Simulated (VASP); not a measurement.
# Tc: surface energy and work function by face, part 3 of 5

How do surface energy, work function and relaxation of Tc depend on the face?

VASP 6.6.1; PBE; plane waves and PAW (Tc).

So far. Step 3 (The bulk reference, job self-consistent run, k-mesh …): The run ends at a pressure of -0.73 GPa. Step 4 (Surface relaxation, 8 atoms, face Tc(0001)): The run ended after 8 ionic steps, 0.307 eV below its first step, once the forces on the free atoms met EDIFFG = -0.03.

## Step 5: Vacuum level and density of states, 8 atoms, face Tc(0001)

A static run writes the electrostatic potential without exchange and correlation (LVHAR), which is flat in the vacuum and gives the level to count from. The dipole correction cancels the field that unlike faces would set up across the vacuum.

The input, INCAR:

```
SYSTEM = Tc
PREC = Normal
ENCUT = 320
EDIFF = 1E-06
NELM = 120
ISMEAR = 1
SIGMA = 0.15
LREAL = .FALSE.
ALGO = Fast
GGA = PE
NBANDS = 36
LASPH = .TRUE.
LORBIT = 11
LWAVE = .FALSE.
LCHARG = .TRUE.
KPAR = 4
IDIPOL = 3
LDIPOL = .TRUE.
DIPOL = 0.5 0.5 0.5
LVHAR = .TRUE.
LVACPOTAV = .TRUE.
NEDOS = 1500
```

The input, POSCAR:

```
Tc
1.0
    2.7446112931      0.0000000000      0.0000000000
    1.3723056466      2.3769031033      0.0000000000
    0.0000000000      0.0000000000     30.3533393926
Tc
8
Direct
    0.6666666700      0.6666666700      0.2495230236
    0.0000000000      0.0000000000      0.3163045537
    0.6666666700      0.6666666700      0.3930928974
    0.0000000000      0.0000000000      0.4620351030
    0.6666666700      0.6666666700      0.5379648970
    0.0000000000      0.0000000000      0.6069071026
    0.6666666700      0.6666666700      0.6836954463
    0.0000000000      0.0000000000      0.7504769764
```

The input, KPOINTS:

```
Automatic mesh
0
Gamma
15 15 1
0 0 0
```

Potentials, in the order of the species: Tc (PBE family, release 64).

The run is started by

```console
$ mpirun -np 4 vasp_std
```

The program printed:

```text
[... set-up lines as in an earlier step ...]
 entering main loop
       N       E                     dE             d eps       ncg     rms          rms(c)
DAV:   1     0.208800377357E+03    0.20880E+03   -0.19371E+04  1992   0.911E+02
DAV:   2    -0.646294652466E+02   -0.27343E+03   -0.25853E+03  2380   0.220E+02
DAV:   3    -0.864592299059E+02   -0.21830E+02   -0.20731E+02  3012   0.522E+01
DAV:   4    -0.875978117651E+02   -0.11386E+01   -0.10847E+01  2860   0.116E+01
DAV:   5    -0.876617192301E+02   -0.63907E-01   -0.62448E-01  3184   0.241E+00    0.449E+01
RMM:   6    -0.980277838301E+02   -0.10366E+02   -0.61157E+01  2839   0.227E+01    0.224E+01
RMM:   7    -0.223176483782E+03   -0.12515E+03   -0.24488E+02  3619   0.564E+01    0.328E+01
RMM:   8    -0.113921361423E+03    0.10926E+03   -0.49050E+01  2721   0.209E+01    0.251E+01
RMM:   9    -0.985625256308E+02    0.15359E+02   -0.15619E+01  2928   0.973E+00    0.219E+01
RMM:  10    -0.825024260088E+02    0.16060E+02   -0.28662E+01  2886   0.117E+01    0.699E+00
RMM:  11    -0.829685801999E+02   -0.46615E+00   -0.34001E+00  2459   0.559E+00    0.677E+00
RMM:  12    -0.827493734320E+02    0.21921E+00   -0.10223E+00  3070   0.261E+00    0.630E+00
RMM:  13    -0.825603577879E+02    0.18902E+00   -0.23827E-01  3081   0.105E+00    0.591E+00
RMM:  14    -0.819490106835E+02    0.61135E+00   -0.11144E-01  2558   0.947E-01    0.440E+00
RMM:  15    -0.812706408977E+02    0.67837E+00   -0.11507E+00  3448   0.260E+00    0.133E+00
RMM:  16    -0.812633925364E+02    0.72484E-02   -0.15606E-01  3094   0.767E-01    0.987E-01
RMM:  17    -0.812617396987E+02    0.16528E-02   -0.17473E-02  2756   0.333E-01    0.896E-01
RMM:  18    -0.812495817143E+02    0.12158E-01   -0.46453E-02  2944   0.608E-01    0.541E-01
RMM:  19    -0.812642203690E+02   -0.14639E-01   -0.32592E-02  2864   0.390E-01    0.708E-01
RMM:  20    -0.812474706571E+02    0.16750E-01   -0.32968E-02  2851   0.426E-01    0.315E-01
RMM:  21    -0.812462778630E+02    0.11928E-02   -0.29694E-03  2602   0.176E-01    0.221E-01
RMM:  22    -0.812457994153E+02    0.47845E-03   -0.33584E-03  2615   0.152E-01    0.135E-01
RMM:  23    -0.812454533824E+02    0.34603E-03   -0.80370E-04  2927   0.711E-02    0.785E-02
RMM:  24    -0.812454053861E+02    0.47996E-04   -0.94994E-04  2789   0.683E-02    0.466E-02
RMM:  25    -0.812453502836E+02    0.55103E-04   -0.15833E-04  2579   0.394E-02    0.201E-02
RMM:  26    -0.812453792430E+02   -0.28959E-04   -0.14924E-04  2698   0.315E-02    0.201E-02
RMM:  27    -0.812454024356E+02   -0.23193E-04   -0.28560E-05  2486   0.167E-02    0.144E-02
RMM:  28    -0.812454107457E+02   -0.83101E-05   -0.11928E-05  2151   0.797E-03    0.131E-02
RMM:  29    -0.812454225124E+02   -0.11767E-04   -0.82794E-06  2212   0.104E-02    0.736E-03
RMM:  30    -0.812454369551E+02   -0.14443E-04   -0.15565E-05  2512   0.104E-02    0.610E-03
RMM:  31    -0.812454423878E+02   -0.54327E-05   -0.15606E-06  1433   0.522E-03    0.250E-03
RMM:  32    -0.812454500982E+02   -0.77104E-05   -0.92707E-07  1387   0.311E-03    0.207E-03
RMM:  33    -0.812454527408E+02   -0.26426E-05   -0.34339E-07  1248   0.242E-03    0.696E-04
RMM:  34    -0.812454533691E+02   -0.62827E-06   -0.98989E-08   901   0.162E-03
 -----------------------------------------------------------------------------
|                                                                             |
|           W    W    AA    RRRRR   N    N  II  N    N   GGGG   !!!           |
|           W    W   A  A   R    R  NN   N  II  NN   N  G    G  !!!           |
|           W    W  A    A  R    R  N N  N  II  N N  N  G       !!!           |
|           W WW W  AAAAAA  RRRRR   N  N N  II  N  N N  G  GGG   !            |
|           WW  WW  A    A  R   R   N   NN  II  N   NN  G    G                |
|           W    W  A    A  R    R  N    N  II  N    N   GGGG   !!!           |
|                                                                             |
|     Did not find any points to average over, which means that no vacuum     |
|     field-free region was found. Please increase the size of  your cell     |
|     in the dimension of the dipole correction to obtain accurate            |
|     workfunction values.                                                    |
|                                                                             |
 -----------------------------------------------------------------------------

   1 F= -.81245453E+02 E0= -.81246938E+02  d E =0.445443E-02
```

Wall time 88 s (4 MPI ranks of AMD EPYC 7R43, shared host); peak memory 0.62 GiB; 4.6 min of CPU time.

Parts of OUTCAR (step 5):

```text
   NELECT =      56.0000    total number of electrons

 dipolmoment           0.000000      0.000000      0.000000 electrons x Angstroem

 E-fermi :   5.7006

 k-point     1 :       0.0000    0.0000    0.0000
  band No.  band energies     occupation
    ...
     26       4.5059      2.00000
     27       4.5059      2.00000
     28       4.6698      2.00000
     29       4.6698      2.00000
     30       5.0116      2.00000
     31       5.8646     -0.06458
     32       5.8646     -0.06458
     33       6.0316     -0.00776
     34       6.2442     -0.00000
     35       6.9150     -0.00000
    ...

  Total       -2.7439241     -2.7439241      0.0182090     -0.0000000     -0.0000000      0.0000000
  in kB      -22.2015799    -22.2015798      0.1473327     -0.0000000     -0.0000000      0.0000000
  external PRESSURE =     -14.7519423 kB  Pullay stress =       0.0000000 kB

 POSITION                                       TOTAL-FORCE (eV/Angst)
 -----------------------------------------------------------------------------------
      2.74461      1.58460      7.57386         0.000000     -0.000000     -0.002698
      0.00000      0.00000      9.60090         0.000000      0.000000     -0.018734
      2.74461      1.58460     11.93168         0.000000     -0.000000     -0.022018
      0.00000      0.00000     14.02431         0.000000     -0.000000     -0.014616
      2.74461      1.58460     16.32903        -0.000000      0.000000      0.014616
      0.00000      0.00000     18.42166        -0.000000      0.000000      0.022018
      2.74461      1.58460     20.75244        -0.000000     -0.000000      0.018734
      0.00000      0.00000     22.77948         0.000000      0.000000      0.002698
 -----------------------------------------------------------------------------------
    total drift:                               -0.000002     -0.000001     -0.000000

  FREE ENERGIE OF THE ION-ELECTRON SYSTEM (eV)
  ---------------------------------------------------
  free  energy   TOTEN  =       -81.2454533691 eV

  energy  without entropy=      -81.2499078035  energy(sigma->0) =      -81.24693818

 vacuum level on the upper side and lower side of the slab        10.334        10.334

[... 8 parts as in an earlier step ...]

[... 9 further parts left out ...]
```

This step gave:

```
electronic cycles                          : 34
Fermi energy                               : 5.701 eV
dipole moment                              : 0, 0, 0 e·Å
vacuum levels                              : 10.33, 10.33 eV
work functions of the upper and lower face : 4.633, 4.633 eV
```

The planar average of the electrostatic potential oscillates, so the rows of the table below give means over windows of 2.17 Å about each position, cut where the curve ends. Its maxima inside the range that stand out by 2 % of the span (Å: eV): 8.6: -3.36, 10.7: -0.258, 13.0: -2.46, 15.2: -0.405, 17.3: -2.46, 19.6: -0.258, 21.8: -3.36. Its minima: 7.6: -23.7, 9.6: -23.8, 11.9: -23.8, 14.0: -23.8, 16.4: -23.8, 18.4: -23.8, 20.7: -23.8, 22.8: -23.7.

Zero at the Fermi level. Table of planar average of the electrostatic potential by height; means over each step:

| height (Å) | planar average of the electrostatic potential (eV) |
| --- | --- |
| 1.08 | 4.63 |
| 3.25 | 4.63 |
| 5.42 | 3.80 |
| 7.59 | -13.3 |
| 9.77 | -13.2 |
| 11.93 | -13.3 |
| 14.11 | -13.2 |
| 16.27 | -13.2 |
| 18.45 | -13.2 |
| 20.62 | -13.2 |
| 22.79 | -13.2 |
| 24.95 | 3.85 |
| 27.12 | 4.63 |
| 29.30 | 4.63 |

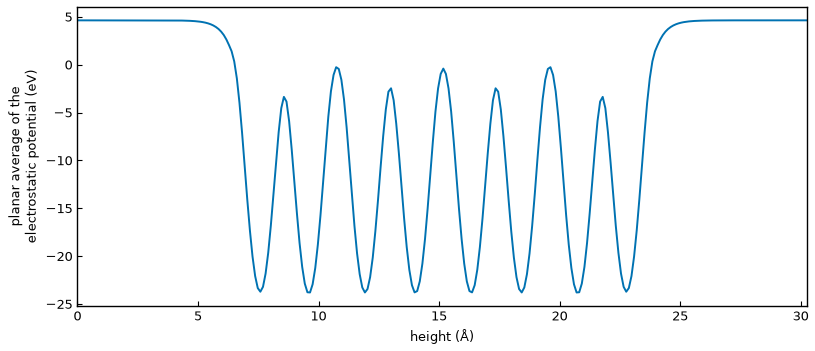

Planar average of the electrostatic potential against height.

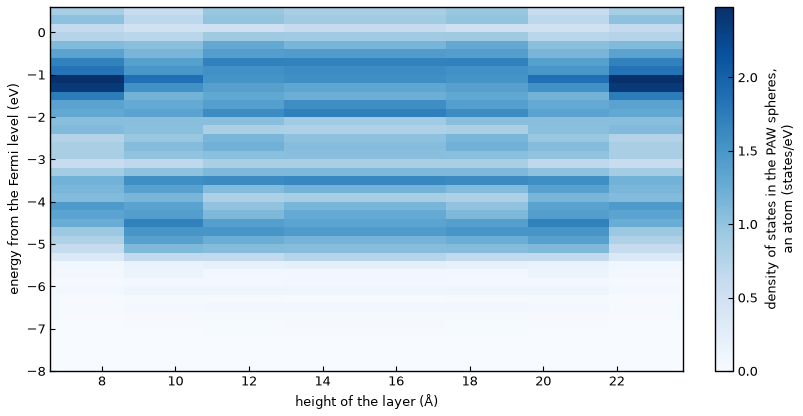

Density of states in the PAW spheres, an atom over height of the layer and energy from the Fermi level.

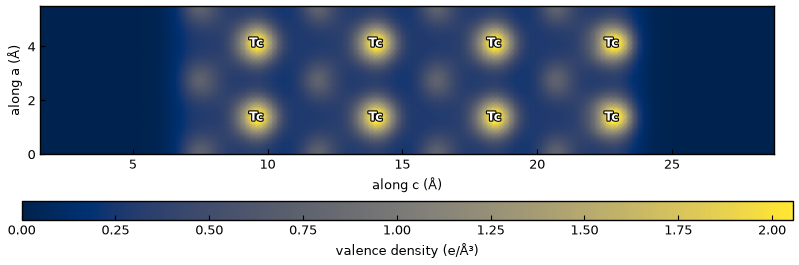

Valence density in the ca plane at fractional y = 0.000, with atoms of Tc within 0.2 Å of it. It is the smooth field of the valence electrons, not physical close to the nuclei. The map starts off the cell's origin, so that atoms lie inside it. The far vacuum is left out of the map.

The map of layer states is cut here 0.5 eV above the Fermi level, so it leaves out the states above that.

The vacuum level lies 4.63 eV above the Fermi level at the upper face; both faces agree, as the slab has next to no dipole.

The program found no field-free point at its default tolerance, but its printed level agrees with the flat part of the planar average.

On this mesh the fine structure of the density of states is sampling noise, and high empty states may be cut by the number of bands.

(Part 3 of 5 ends here.)

[Lines on the potential files, build, host, timing and source positions are cut from VASP's logs without a mark.]

[Logs are printed without paths, hosts, clocks, repeated set-up lines and the standing remarks that a program may print on its own settings, such as how far it seeks lower states.]

[Hosts, paths, dates, database ids (printed as entryN), source tags and the programs' standing remarks are cut or masked in the printed files.]

[Runs that stopped without an error message from VASP are left out.]

[In band tables of VASP the shares of atoms and orbitals are scaled to a sum of 1 inside the atoms' spheres.]
